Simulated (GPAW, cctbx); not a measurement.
# Spherical atoms fitted to a bonded crystal: BaTiO₃

BaTiO₃ in the cubic space group Pm3̄m, with a = 4.032 Å. X-ray intensities were simulated from a density by PBE in GPAW (a 550 eV cutoff and 5 × 5 × 5 k-points), with known thermal motion and noise (60,000 counts for the strongest reflection, and 0.5 % on top), and then refined in cctbx with spherical atoms, as is usual. The goodness of fit tells how far the misfit exceeds the noise, for three ranges of the data; d is the spacing of the reflecting planes.

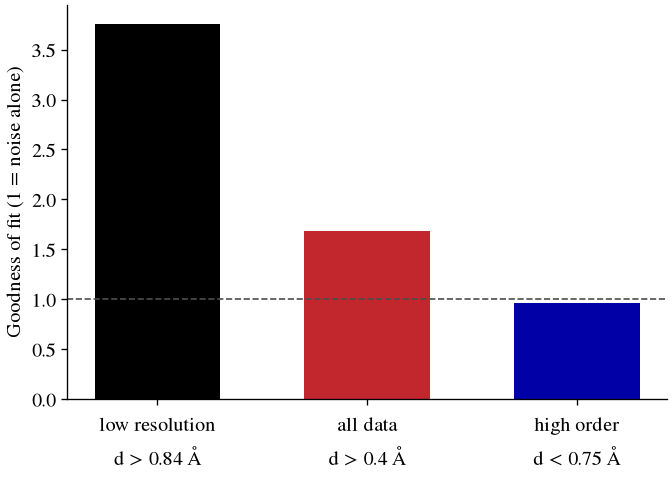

With the low-resolution data alone the goodness of fit is 3.8, with the high-order data 1.0. Electrons moved by bonding scatter mostly to low angles, and spherical atoms can't follow them there. In all three fits the displacement parameters stay within 5 % or three standard uncertainties of the true ones.

What the underlying runs cost (BaTiO3), on shared hosts:

| program | run | level | atoms | k-mesh | cutoff | hardware | runs | wall time |
| --- | --- | --- | --- | --- | --- | --- | --- | --- |
| GPAW | SCF and density | PBE | 5 | 5×5×5 | 550 eV | 4 MPI ranks of Arm Neoverse V2 | 1 | 6.9 s |
| cctbx | simulated reflections | – | – | – | – | 1 thread of Arm Neoverse V2 | 1 | 0.23 s |
| cctbx | refinement | – | – | – | – | 1 thread of Arm Neoverse V2 | 3 | 0.32 to 0.34 s each |

Each time is that of one step. Some steps read the files of earlier runs, which need not all be listed here.
